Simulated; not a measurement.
# CrI3 monolayer in a perpendicular field, part 2 of 3

Wanted: the out-of-plane response of the CrI3 monolayer. A positive field points along +c.

Plane-wave DFT, PBE-D3(BJ), built-in PAW.

So far. Step 2 (Relaxation): The lattice constant a goes from 6.907 to 6.837 Å.

**3. Single point, field 0**

A sawtooth potential applies the field, turning back in the middle of the vacuum. With the dipole correction the typed value is the field outside the slab. The induced dipole is small, so the SCF threshold is tight.

The cell differs from the one that the last finished run ended in (c 37.249 → 21.127 Å).

Contents of input.yaml:

```yaml
crystal:
  lattice:
    - [6.8371424651, 0.0, 0.0]
    - [-3.4185712326, 5.9211390641, 0.0]
    - [0.0, 0.0, 21.1270551731]
  atoms:
    - { symbol: I, position: [0.6486196852, 0.0, 0.4259940596], spin: -0.05 }
    - { symbol: I, position: [0.0, 0.6486196852, 0.4259940596], spin: -0.05 }
    - { symbol: I, position: [0.3513803148, 0.3513803148, 0.4259940596], spin: -0.05 }
    - { symbol: Cr, position: [0.3333333333, 0.6666666667, 0.5], spin: 2.93 }
    - { symbol: Cr, position: [0.6666666667, 0.3333333333, 0.5], spin: 2.93 }
    - { symbol: I, position: [0.3513803148, 0.0, 0.5740059404], spin: -0.05 }
    - { symbol: I, position: [0.0, 0.3513803148, 0.5740059404], spin: -0.05 }
    - { symbol: I, position: [0.6486196852, 0.6486196852, 0.5740059404], spin: -0.05 }
magnetization:
  spin_polarized: true
kpoints:
  mp_grid: { grid: [12, 12, 1] }
  band_path:
    path: [[0, 0, 0], [0.5, 0, 0], [0.33333333, 0.33333333, 0], [0, 0, 0]]
    npoints: 16
hamiltonian:
  xc: pbe
  dispersion: d3bj
scf:
  occupations: { method: fermi_dirac, width: 0.02585 }
  convergence: { dr2_threshold: 1.0e-10 }
efield:
  axis: 3
  dipole_correction: true
  ramp_position: 0.97
  ramp_width: 0.06
  amplitude: 0
output:
  dos: { projected: true, e_range: [-6, 5] }
  write_potential: true
  write_density: true
  volumetric_format: npy
  elf: true
```

On the command line:

```console
dft run input.yaml --threads 4 --pin off --max-ram 12288MiB --backend cpu --events-out ev --progress --plain --runs-dir out
```

Numbers of over 12 decimals in the logs are rounded to 6 here.

Output:

```text
[...]
Crystal: 8 atoms, lattice volume = 855.301 Å³
Basis set: ecut = 420 eV, 16763 PW (Γ)
Bands: 82, of which v1, the nominal top of the filled ones, is band 65 counted from 1 (64 counted from 0)
Symmetry: 6 space group operations
k-points: 19 of 144 (time reversal used)
[...]
Starting moments: Σ|m| = 6.16 μB on 8 of 8 sites
[...]
SCF iter   1: F=—  HF=-51838.410826 eV  |F-HF|=—  |Δ(HF+E_count)|=         —  Δρ=1.70e-2 (↑1.44e-2 ↓1.70e-2)  dr2=7.76e0  dr2_m=3.23e-1  M=6.000 μB ∫|m|=6.666 μB  β_m=1.00  ethr=3.10e-3  p=0.000 e·Å  D=3.37e-14 V/Å  ΔV_dip=-0.00 eV  dr2_dipole=6.86e-10  V_vac-E_F(+/−)=4.66/4.66 eV  ⟨swp⟩=11.1  Hψ=15542  notcnv=0  defer=30
[...]
efield: sawtooth ramp at fractional position 0.9700 (set: `efield.ramp_position`, or a place that a band, a saddle search or an elastic batch's reference lends), width 0.0600; the density the first Hamiltonian is built on has a dipole p = 0.000 e·Å; the dipole correction subtracts the counter field D = 3.37e-14 V/Å, which shifts the + side's vacuum level by -0.00 eV against the − side's; the planar-averaged density in the ramp window peaks in size at 6.7e-7 e/Å³
[...]
SCF iter   2: F=—  HF=-51838.541091 eV  |F-HF|=—  |Δ(HF+E_count)|=   1.30e-1  Δρ=6.98e-3 (↑6.34e-3 ↓6.98e-3)  dr2=5.21e-1  dr2_m=2.05e-1  M=6.000 μB ∫|m|=7.112 μB  β_m=1.00  ethr=3.10e-3  p=0.000 e·Å  D=2.53e-6 V/Å  ΔV_dip=-0.00 eV  dr2_dipole=1.42e-10  V_vac-E_F(+/−)=5.22/5.22 eV  ⟨swp⟩=3.8  Hψ=6994  notcnv=0  defer=311  κ⁻¹=1.0e0(r=1)
density mixer auto → broyden: gapped, with many states about μ (density of states about μ 0.29 of a free-electron gas's, 108 screened modes)
SCF iter   3: F=—  HF=-51838.474367 eV  |F-HF|=—  |Δ(HF+E_count)|=   6.67e-2  Δρ=3.01e-3 (↑2.90e-3 ↓3.01e-3)  dr2=1.91e-1  dr2_m=1.10e-3  M=6.000 μB ∫|m|=7.190 μB  β_m=1.00  ethr=4.01e-4  p=0.000 e·Å  D=1.33e-6 V/Å  ΔV_dip=-0.00 eV  dr2_dipole=2.50e-11  V_vac-E_F(+/−)=5.12/5.12 eV  ⟨swp⟩=2.6  Hψ=4024  notcnv=0  defer=318  κ⁻¹=4.4e-2(r=2)
[...]
SCF iter  16: F=-51838.519731 eV  HF=-51838.519731 eV  |F-HF|=2.40e-10  |Δ(HF+E_count)|=  1.82e-10  Δρ=3.49e-8 (↑3.49e-8 ↓2.50e-8)  dr2=2.36e-11  dr2_m=1.02e-12  M=6.000 μB ∫|m|=7.162 μB  ethr=1.00e-12  p=-0.000 e·Å  D=-1.83e-9 V/Å  ΔV_dip=0.00 eV  dr2_dipole=1.78e-16  V_vac-E_F(+/−)=5.03/5.03 eV  ⟨swp⟩=14.9  Hψ=14751  notcnv=0
SCF 1 converged in 16 iterations: F = -51838.519731 eV  dr2 = 2.36e-11
[...]
this state was not tested for a lower state beside it, because the mixer in use, unlike msr1, does not test its closes by its own steps (another_mixer; see scf.mixing.algorithm and scf.lower_state_search)
NSCF: frozen V_eff on 49 k-points
efield: sawtooth ramp at fractional position 0.9700 (kept from the solve that this one continues, or follows in the run), width 0.0600; the density the first Hamiltonian is built on has a dipole p = -0.000 e·Å; the dipole correction subtracts the counter field D = -1.83e-9 V/Å, which shifts the + side's vacuum level by +0.00 eV against the − side's; the planar-averaged density in the ramp window peaks in size at 8.6e-7 e/Å³
SCF converged after 16 iterations
Magnetization: 6.0000 μB (68.0000 up, 62.0000 down)
Absolute magnetization: 7.1649 μB (∫|ρ↑−ρ↓|, with the PAW one-centre terms)
[...]
Per-site moments (μB) at R_I (Å): [(-0.049794, 1.120049), (-0.049794, 1.120049), (-0.049794, 1.120049), (2.927244, 1.120049), (2.927244, 1.120049), (-0.049794, 1.120049), (-0.049794, 1.120049), (-0.049794, 1.120049)]
Free energy (F): -51838.519731 eV
[...]
Internal energy: -51838.519731 eV  (E = F + TS)
E sigma→0 (E₀):  -51838.519731 eV
Fermi energy:    -1.167074 eV
Dipole field:    D = 0.000000 V/Å  (p = 0.000000 e·Å, saw-weighted, corrected)
Work function:   Φ+ = 5.0344 eV   Φ− = 5.0344 eV
Levels:          The Fermi level and band energies are counted from a zero that moves with the ramp; work functions are not
[...]
--- Band table (eV; the first three rows and the last of 38) ---
  k-point 0 ↑: bands = [... 61 lower, -2.4900, -2.4900, -2.4757, -2.2971, -2.2971, -1.8144, -1.8144, -0.5124, ... 13 higher]
  k-point 1 ↑: bands = [... 61 lower, -2.5838, -2.5038, -2.4370, -2.2941, -2.2914, -1.8617, -1.8097, -0.5117, ... 13 higher]
  k-point 2 ↑: bands = [... 61 lower, -2.7019, -2.5336, -2.4142, -2.2916, -2.2816, -1.9573, -1.8065, -0.5094, ... 13 higher]
  k-point 18 ↓: bands = [... 61 lower, -2.4555, 0.0520, 0.0520, 0.1810, 0.3188, 0.5283, 0.5283, 0.8827, ... 13 higher]
```

The job ended after 3.6 min (4 threads of Arm Neoverse V2, shared host; peak memory 3.9 GiB).

The column dr2 measures how far the density is from self-consistency, as an energy; F and HF (Harris–Foulkes) agree once it is small.

Numbers from this step:

| Item | Value |
| --- | --- |
| gap on the k-mesh | 1.281 eV |
| dipole along the normal | 3.24e-8 e·Å |
| gap along the path | 1.280 eV |
| ionisation energy, upper face | 5.671 eV |
| electron affinity, upper face | 4.390 eV |
| gap, the smaller of path and mesh | 1.280 eV |

Running mean over a fixed 2.8 Å (it still follows the layers) of the planar mean; the ramp of the sawtooth is left out. The electron's electrostatic potential energy less the Fermi level by z:

```csv
z (Å),electron's electrostatic potential energy less the Fermi level (eV)
3,5.03
4,5.03
5,5.03
6,4.97
7,3.95
8,1.42
9,-1.24
10,-2.47
11,-2.51
12,-1.54
13,1.06
14,3.63
15,4.94
16,5.03
17,5.03
18,5.03
```

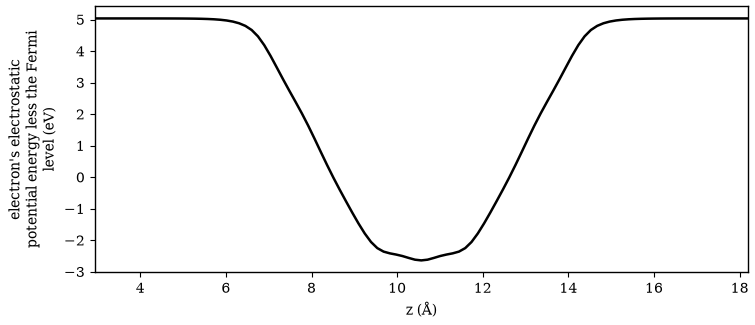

Electron's electrostatic potential energy less the Fermi level against z.

The density of states has structure finer than the step of the table below, so its rows give means over 0.5 eV, whole bins alone (the curve runs from -6 to 2.63 eV). Peaks (eV: height): total -3.63: 33.4, -3.30: 26.3, -2.44: 26.9, -1.75: 27.5, -1.37: 24.7, 0.73: 24.7, 1.64: 27.7; up -4.21: 16.8, -4.10: 17.2, -3.63: 29.8, -2.44: 15.8, -1.40: 15.0, 0.73: 24.7, 0.81: 15.0; down -3.30: 17.9, 1.47: 23.5, 1.64: 27.7, 1.72: 16.5, 1.97: 17.3, 2.02: 21.4, 2.16: 19.9.

Density of states against energy, zero at the Fermi level of the run, which the smearing sets inside the gap; means over each step; values in states/eV a cell:

```csv
energy (eV),total,up,down
-5.5,0,0,0
-5.0,3.27,2.05,1.22
-4.5,4.41,2.19,2.22
-4.0,12.5,7.01,5.46
-3.5,11.0,6.45,4.56
-3.0,8.16,4.90,3.26
-2.5,11.4,4.78,6.60
-2.0,10.8,6.06,4.75
-1.5,11.5,6.07,5.38
-1.0,8.87,6.77,2.10
-0.5,1.86,1.86,0
0.0,0,0,0
0.5,3.38,3.38,0
1.0,6.31,4.26,2.05
1.5,9.80,0,9.80
2.0,6.74,0,6.74
```

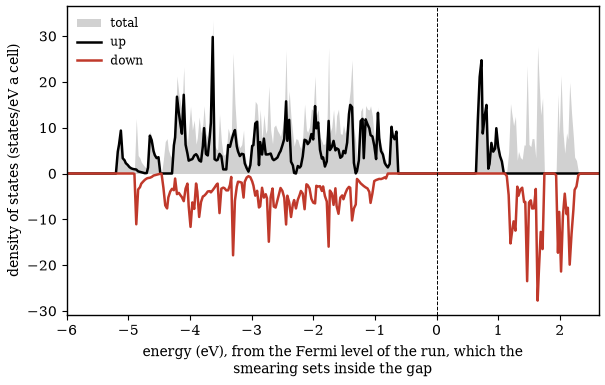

Density of states against energy. Down spins are drawn negative.

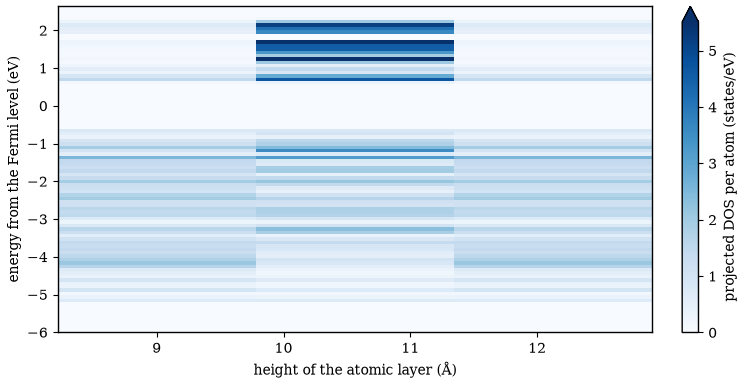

Projected DOS per atom over height of the atomic layer and energy from the Fermi level. Layers: I3 Cr2 I3 from below.

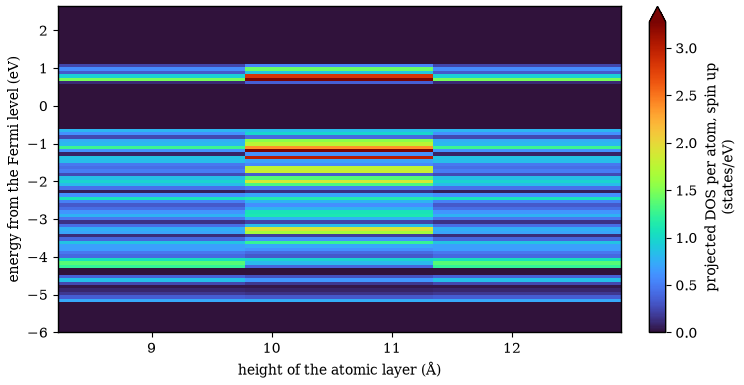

Projected DOS per atom, spin up over height of the atomic layer and energy from the Fermi level. Layers: I3 Cr2 I3 from below.

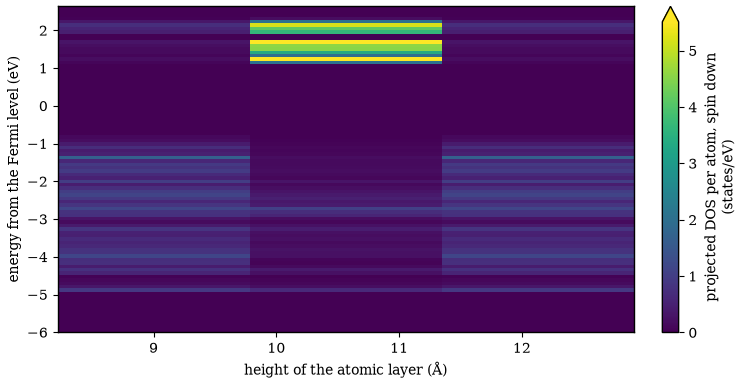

Projected DOS per atom, spin down over height of the atomic layer and energy from the Fermi level. Layers: I3 Cr2 I3 from below.

Deep bands are left out, so band numbers here count from the lowest band kept and differ from the log's. The electronic bands at the labelled points (eV, zero at the Fermi level of the run, which the smearing sets inside the gap; # counts the bands kept):

```csv
point,up #23,up #24,up #25,up #26,down #17,down #18,down #19,down #20
Γ,-0.65,-0.65,0.65,0.65,-0.79,-0.79,1.31,1.31
M,-0.95,-0.73,0.73,0.74,-1.39,-1.03,1.14,1.19
K,-0.79,-0.79,0.69,0.82,-1.29,-1.29,1.22,1.22
Γ,-0.65,-0.65,0.65,0.65,-0.79,-0.79,1.31,1.31
```

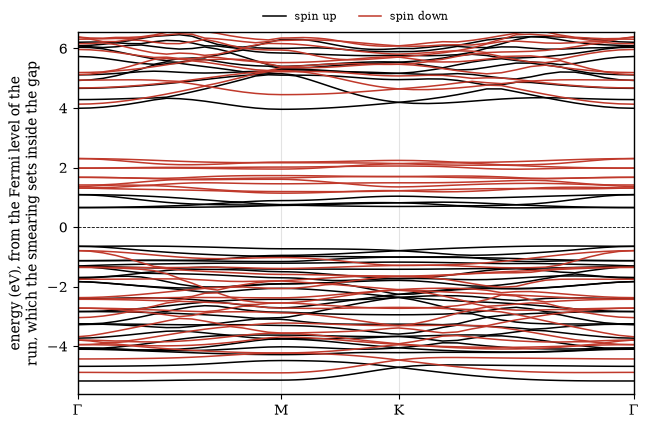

Electronic bands along the path; the two colours are the two spins.

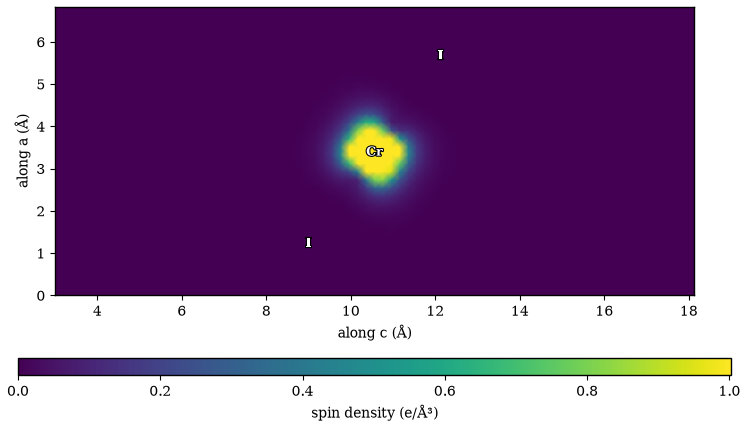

Spin density in the ca plane at fractional y = 0.333, with atoms of I and Cr within 0.2 Å of it. The map starts off the cell's origin, so that atoms lie inside it. The far vacuum is left out of the map.

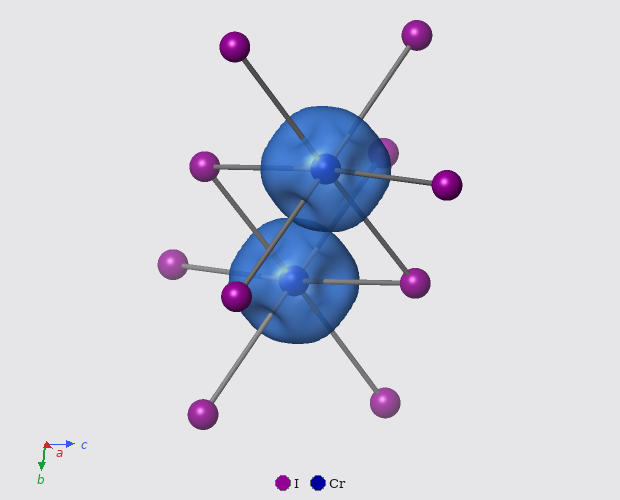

Surface of spin density = 0.17 e/Å³, which holds about 70 % of the integral of its size.

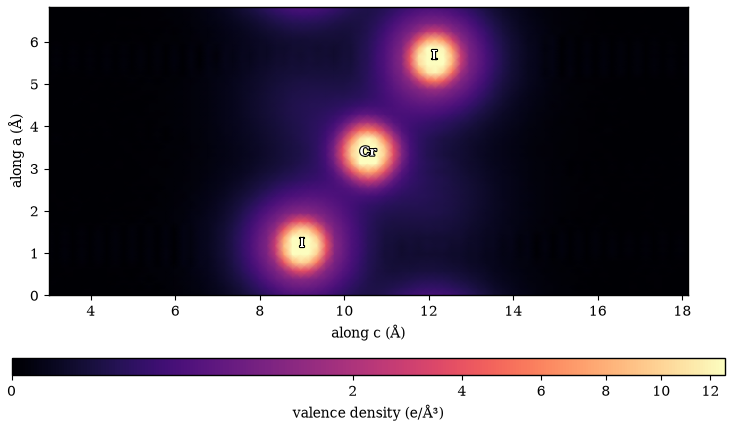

Valence density in the ca plane at fractional y = 0.333, with atoms of I and Cr within 0.2 Å of it. It is the smooth field of the valence electrons, not physical close to the nuclei. The map starts off the cell's origin, so that atoms lie inside it. The colour scale is stretched toward low values. The far vacuum is left out of the map.

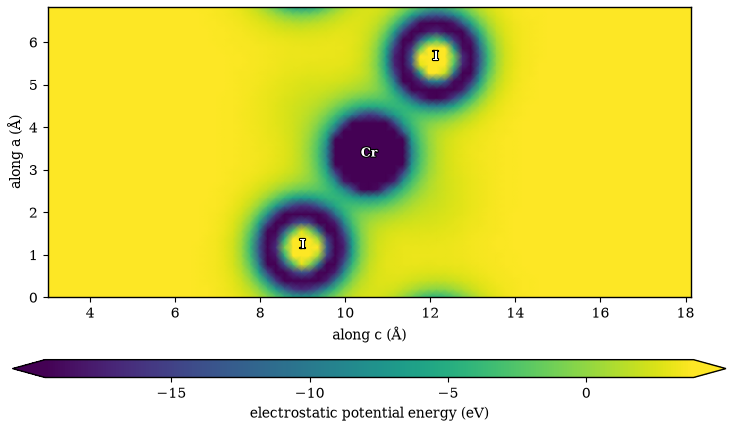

Electrostatic potential energy in the ca plane at fractional y = 0.333, with atoms of I and Cr within 0.2 Å of it. With pseudopotentials it is smooth inside the atoms' cores, unlike the true potential. The map starts off the cell's origin, so that atoms lie inside it. The far vacuum is left out of the map.

The gap is 1.28 eV, with the valence edge 5.67 eV and the conduction edge 4.39 eV under the upper vacuum level. Spin-orbit coupling, left out in this run, matters for the bands of elements this heavy.

(Continued in part 3 of 3.)

[Logs are printed without paths, hosts, clocks, repeated set-up lines and the standing remarks that a program may print on its own settings, such as how far it seeks lower states.]

[Hosts, paths, dates, database ids (printed as entryN), source tags and the programs' standing remarks are cut or masked in the printed files.]

[Maps of the electrostatic potential energy from the program leave out the sawtooth potential of an applied field or a dipole correction, so their vacuum need not be flat; planar profiles and work functions include it.]
